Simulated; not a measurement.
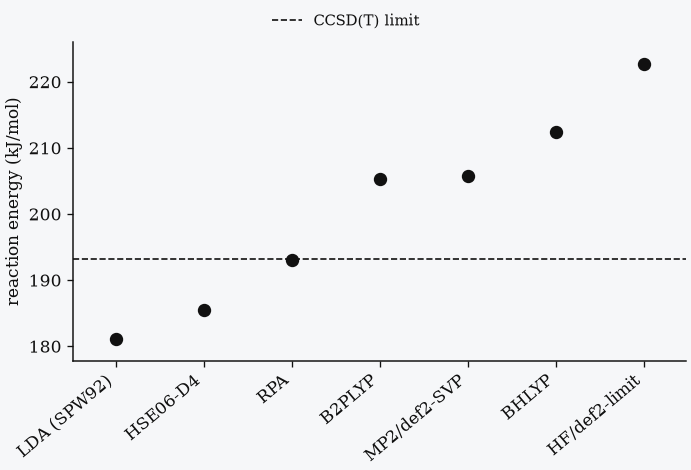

Electronic reaction energy of AlH₂SeF ([F][AlH][SeH]) + C₂H₆ (CC) → C₂H₇AlSe (C[CH2][AlH][SeH]) + HF (F) (SMILES in brackets) at several levels (functionals in def2-TZVPP unless a basis is named), isolated molecules at PBE0-D4 triple-zeta geometries, minima by their frequencies, no zero-point or thermal terms. The line is frozen-core CCSD(T) at the basis limit (MP2 extrapolated from triple and quadruple zeta, plus CCSD(T) less MP2 in a smaller set). RPA and B2PLYP hold a correlation term that converges slowly with the basis, so part of the distance to the limit is basis error. No dispersion term is added to B2PLYP and BHLYP. The distance of MP2/def2-SVP to the limit includes basis error.

What do zero-point energy and temperature add?

Answer. Zero-point change −8.1 kJ/mol; at 298.15 K and 1 bar the CCSD(T) limit plus thermal terms gives an enthalpy of reaction of 188.4 and a free energy of 189.0 kJ/mol (harmonic PBE0-D4 modes, ideal gas).

What range do the values span, the line included?

Answer. From 181.2 kJ/mol (LDA (SPW92)) to 222.6 kJ/mol (HF/def2-limit).

Caveats: no scalar relativity up to krypton; outer-core shells are correlated without core-valence functions, which makes the correlated values less sure; one conformer of each flexible molecule.
